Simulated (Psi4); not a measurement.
**B3LYP/6-31G(d) (Cartesian functions) run of C3H7B (SMILES C=CBC)**

What is the energy change on altering one bond length of C3H7B at B3LYP/6-31G* (Cartesian functions)? The job is set up through a Python script.

The calculation is run with Psi4 1.11.

3 further runs of the same task are left out: 3 set aside as unsound or not needed.

## (1) Starting point

The species is C3H7B (11 atoms), meant as a singlet with charge 0. SMILES: `C=CBC`. Geometry: relaxed at PBE0-D4/def2-TZVP. This is one conformer, not always the lowest.

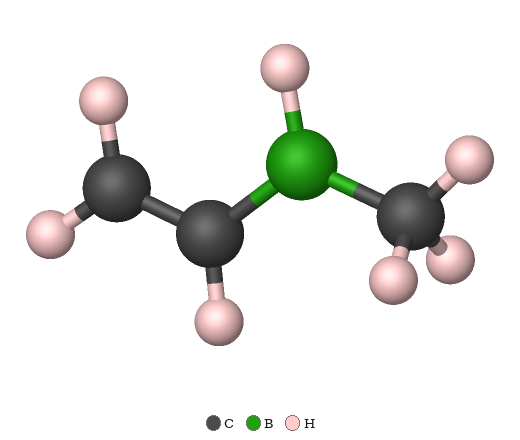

The structure, seen from a chosen angle (carbon dark grey, boron green, hydrogen pink).

## (2) A single-point energy at B3LYP/6-31G(d) (Cartesian functions)

c3h7b.py reads:

```python
import psi4

psi4.set_memory('2200 MB')
psi4.set_num_threads(1)
psi4.core.set_output_file('output.dat', False)

geom = psi4.geometry("""
0 1
C     -1.811200     0.396800     0.970100
C     -0.942800    -0.124700     0.097600
B      0.556800     0.239600     0.148600
C      1.587000    -0.368900    -0.853000
H     -2.871700     0.158400     0.964800
H     -1.475800     1.092700     1.734300
H     -1.331100    -0.818800    -0.648500
H      0.894500     1.017600     1.001800
H      1.279900    -0.144300    -1.882900
H      2.618100    -0.040700    -0.722200
H      1.561700    -1.464800    -0.790200
units angstrom
symmetry c1
""")

options = {'basis': '6-31G*', 'puream': False, 'e_convergence': 1e-09, 'd_convergence': 1e-08, 'scf_type': 'pk', 'dft_radial_points': 99, 'dft_spherical_points': 590}
psi4.set_options(options)

result, w = psi4.energy("B3LYP", return_wfn=True)
print(f'B3LYP energy: {result:.10f} Eh')
```

Run with:

```sh
$ python c3h7b.py
```

output.dat:

```text
=> Loading Basis Set <=

    Name: 6-31G*
    Role: ORBITAL
    Keyword: BASIS

         ---------------------------------------------------------
                                   SCF
                              RKS Reference
                        1 Threads,   2098 MiB Core
         ---------------------------------------------------------

  ==> Geometry <==

    Molecular point group: c1
    Full point group: C1

    Geometry (in Angstrom), charge = 0, multiplicity = 1:

       Center              X                  Y                   Z               Mass
    ------------   -----------------  -----------------  -----------------  -----------------
         C           -1.678151733834     0.373221214853     0.898577474673    12.000000000000
         C           -0.809751733834    -0.148278785147     0.026077474673    12.000000000000
         B            0.689848266166     0.216021214853     0.077077474673    11.009305360000
         C            1.720048266166    -0.392478785147    -0.924522525327    12.000000000000
         H           -2.738651733834     0.134821214853     0.893277474673     1.007825032230
         H           -1.342751733834     1.069121214853     1.662777474673     1.007825032230
         H           -1.198051733834    -0.842378785147    -0.720022525327     1.007825032230
         H            1.027548266166     0.994021214853     0.930277474673     1.007825032230
         H            1.412948266166    -0.167878785147    -1.954422525327     1.007825032230
         H            2.751148266166    -0.064278785147    -0.793722525327     1.007825032230
         H            1.694748266166    -1.488378785147    -0.861722525327     1.007825032230

  Running in c1 symmetry.

  Rotational constants: A =      1.13719  B =      0.12655  C =      0.11627 [cm^-1]
  Rotational constants: A =  34092.16703  B =   3793.98662  C =   3485.68016 [MHz]
  Nuclear repulsion =   98.722250610762131

  Charge       = 0
  Multiplicity = 1
  Electrons    = 30
  Nalpha       = 15
  Nbeta        = 15

  ==> Algorithm <==

  SCF Algorithm Type is PK.
  DIIS enabled.
  MOM disabled.
  Fractional occupation disabled.
  Guess Type is SAD.
  Energy threshold   = 1.00e-09
  Density threshold  = 1.00e-08
  Integral threshold = 1.00e-12

  ==> Primary Basis <==

  Basis Set: 6-31G*
    Blend: 6-31G*
    Number of shells: 38
    Number of basis functions: 74
    Number of Cartesian functions: 74
    Spherical Harmonics?: false
    Max angular momentum: 2

  ==> DFT Potential <==

   => LibXC <=

    Version 7.1.2

   => Composite Functional: B3LYP <=

    B3LYP Hyb-GGA Exchange-Correlation Functional

    Deriv               =              1
    GGA                 =           TRUE
    Meta                =          FALSE

    Exchange Hybrid     =           TRUE
    MP2 Hybrid          =          FALSE

   => Exchange Functionals <=

    0.0800   Slater exchange
    0.7200         Becke 88

   => Exact (HF) Exchange <=

    0.2000               HF

   => Correlation Functionals <=

    0.1900   Vosko, Wilk & Nusair (VWN5_RPA)
    0.8100   Lee, Yang & Parr

   => LibXC Density Thresholds  <==

    XC_HYB_GGA_XC_B3LYP:  1.00E-15

   => Molecular Quadrature <=

    Radial Scheme          =       TREUTLER
    Pruning Scheme         =           NONE
    Nuclear Scheme         =       TREUTLER

    Blocking Scheme        =         OCTREE
    BS radius alpha        =              1
    Pruning alpha          =              1
    Radial Points          =             99
    Spherical Points       =            590
    Total Points           =         604777
    Total Blocks           =           4275
    Max Points             =            256
    Max Functions          =             73
    Weights Tolerance      =       1.00E-15

  ==> Integral Setup <==

  Using in-core PK algorithm.
   Calculation information:
      Number of atoms:                  11
      Number of AO shells:              38
      Number of primitives:             88
      Number of atomic orbitals:        74
      Number of basis functions:        74

      Integral cutoff                 1.00e-12
      Number of threads:                 1

  Performing in-core PK
  Using 7703400 doubles for integral storage.
  We computed 255022 shell quartets total.
  Whereas there are 274911 unique shell quartets.

  ==> DiskJK: Disk-Based J/K Matrices <==

    J tasked:                  Yes
    K tasked:                  Yes
    wK tasked:                  No
    Memory [MiB]:              474
    Schwarz Cutoff:          1E-12

  Cached 100.0% of DFT collocation blocks in 1.073 [GiB].

  Minimum eigenvalue in the overlap matrix is 5.1148801535E-03.
  Reciprocal condition number of the overlap matrix is 7.4934441955E-04.
    Using symmetric orthogonalization.

  ==> Pre-Iterations <==

  SCF Guess: Superposition of Atomic Densities via on-the-fly atomic UHF (no occupation information).

   -------------------------
    Irrep   Nso     Nmo
   -------------------------
     A         74      74
   -------------------------
    Total      74      74
   -------------------------

  ==> Iterations <==

                        Total Energy        Delta E     RMS |[F,P]|

   @RKS iter SAD:  -142.54197298442361   -1.42542e+02   0.00000e+00
   @RKS iter   1:  -143.01630123715609   -4.74328e-01   1.07384e-02 ADIIS/DIIS
   @RKS iter   2:  -142.95600616064141    6.02951e-02   1.13447e-02 ADIIS/DIIS
   @RKS iter   3:  -143.35648482597534   -4.00479e-01   1.10557e-03 ADIIS/DIIS
   @RKS iter   4:  -143.35813044046103   -1.64561e-03   8.48008e-04 ADIIS/DIIS
   @RKS iter   5:  -143.36022395310513   -2.09351e-03   7.70051e-05 DIIS
   @RKS iter   6:  -143.36024348536233   -1.95323e-05   2.02717e-05 DIIS
   @RKS iter   7:  -143.36024484754279   -1.36218e-06   3.72994e-06 DIIS
   @RKS iter   8:  -143.36024488454549   -3.70027e-08   1.42202e-06 DIIS
   @RKS iter   9:  -143.36024489006962   -5.52413e-09   2.86604e-07 DIIS
   @RKS iter  10:  -143.36024489032553   -2.55909e-10   3.51522e-08 DIIS
   @RKS iter  11:  -143.36024489032906   -3.52429e-12   4.02817e-09 DIIS
  Energy and wave function converged.

  ==> Post-Iterations <==

   Electrons on quadrature grid:
      Ntotal   =   29.9999984974 ; deviation = -1.503e-06

    Orbital Energies [Eh]
    ---------------------

    Doubly Occupied:

       1A    -10.199886     2A    -10.166199     3A    -10.150914
       4A     -6.736037     5A     -0.762777     6A     -0.690420
       7A     -0.576331     8A     -0.487029     9A     -0.432888
      10A     -0.411336    11A     -0.391158    12A     -0.375782
      13A     -0.313512    14A     -0.303766    15A     -0.281769

    Virtual:

      16A     -0.051909    17A      0.065266    18A      0.120571
      19A      0.122932    20A      0.145103    21A      0.162409
      22A      0.185865    23A      0.197642    24A      0.238335
      25A      0.280359    26A      0.313460    27A      0.364220
      28A      0.460832    29A      0.471938    30A      0.479557
      31A      0.519462    32A      0.565033    33A      0.572429
      34A      0.631227    35A      0.663858    36A      0.669648
      37A      0.709828    38A      0.737703    39A      0.848712
      40A      0.862415    41A      0.874086    42A      0.893082
      43A      0.901210    44A      0.945137    45A      0.954700
      46A      0.978438    47A      1.016618    48A      1.153883
      49A      1.221538    50A      1.249671    51A      1.250638
      52A      1.375815    53A      1.489310    54A      1.570093
      55A      1.630553    56A      1.652647    57A      1.729574
      58A      1.938801    59A      1.952040    60A      1.970318
      61A      2.065102    62A      2.143039    63A      2.178297
      64A      2.308006    65A      2.328688    66A      2.398851
      67A      2.406975    68A      2.519342    69A      2.760191
      70A      2.826026    71A      3.547058    72A      4.129588
      73A      4.277662    74A      4.352033

    Final Occupation by Irrep:
              A
    DOCC [    15 ]
    NA   [    15 ]
    NB   [    15 ]

  @RKS Final Energy:  -143.36024489032906

   => Energetics <=

    Nuclear Repulsion Energy =             98.7222506107621314
    One-Electron Energy =                -386.2510236652964863
    Two-Electron Energy =                 162.7250306050744371
    DFT Exchange-Correlation Energy =     -18.5565024408691635
    Empirical Dispersion Energy =           0.0000000000000000
    VV10 Nonlocal Energy =                  0.0000000000000000
    Total Energy =                       -143.3602448903290565

Computation Completed

Properties will be evaluated at   0.000000,   0.000000,   0.000000 [a0]

Properties computed using the SCF density matrix

 Multipole Moments:

 ------------------------------------------------------------------------------------
     Multipole            Electronic (a.u.)      Nuclear  (a.u.)        Total (a.u.)
 ------------------------------------------------------------------------------------

 L = 1.  Multiply by 2.5417464519 to convert [e a0] to [Debye]
 Dipole X            :         -1.1395346            0.8485777           -0.2909568
 Dipole Y            :          0.4251869           -0.5481407           -0.1229537
 Dipole Z            :          0.7948271           -0.8643149           -0.0694878
 Magnitude           :                                                    0.3234224

 ------------------------------------------------------------------------------------

	total time  =         14 seconds =       0.23 minutes
```

On the terminal:

```text
B3LYP energy: -143.3602448903 Eh
```

It took 15 s on 1 thread of Intel Xeon Platinum 8488C (Sapphire Rapids), shared host; peak memory 1.4 GiB.

(Part 1 of 2 ends here.)
